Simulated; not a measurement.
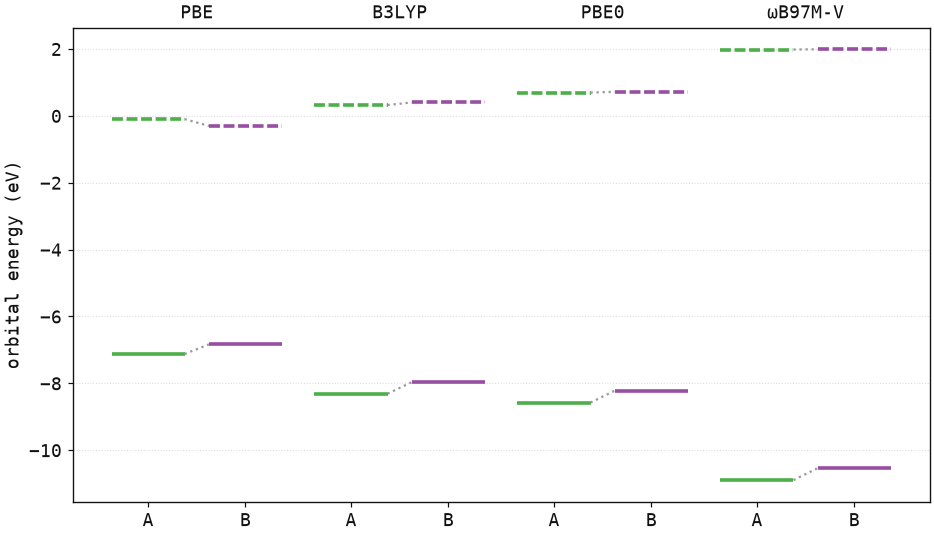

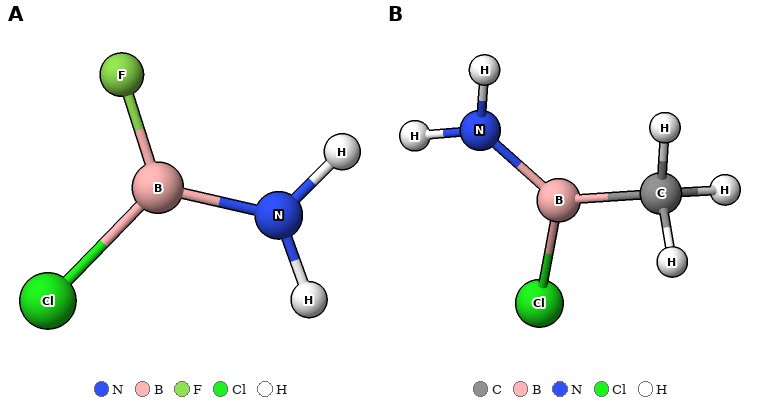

One change: A, BNH₂ClF (SMILES NB(F)Cl), becomes B, CH₅BClN (SMILES CB(N)Cl). F on B is replaced by CH₃. HOMO (solid) and LUMO (dashed) computed in def2-TZVPP at PBE0-D4/def2-TZVP geometries, both minima by their frequencies, gas phase. Empty levels above zero depend strongly on the basis.

What does the change do to HOMO and LUMO?

PBE: the HOMO rises by 0.29 eV, the LUMO falls by 0.21 eV, and the separation goes from 7.03 to 6.53 eV. B3LYP: the HOMO rises by 0.35 eV, the LUMO rises by 0.08 eV, and the separation goes from 8.63 to 8.36 eV. PBE0: the HOMO rises by 0.36 eV, the LUMO rises by 0.02 eV, and the separation goes from 9.27 to 8.94 eV. ωB97M-V: the HOMO rises by 0.36 eV, the LUMO hardly moves, and the separation goes from 12.88 to 12.53 eV.

Do the functionals agree on the effect?

Not on every direction; the HOMO shift lies between 0.29 and 0.36 eV and the LUMO shift between −0.21 and 0.08 eV, while the separations themselves differ by up to 6.0 eV between functionals.
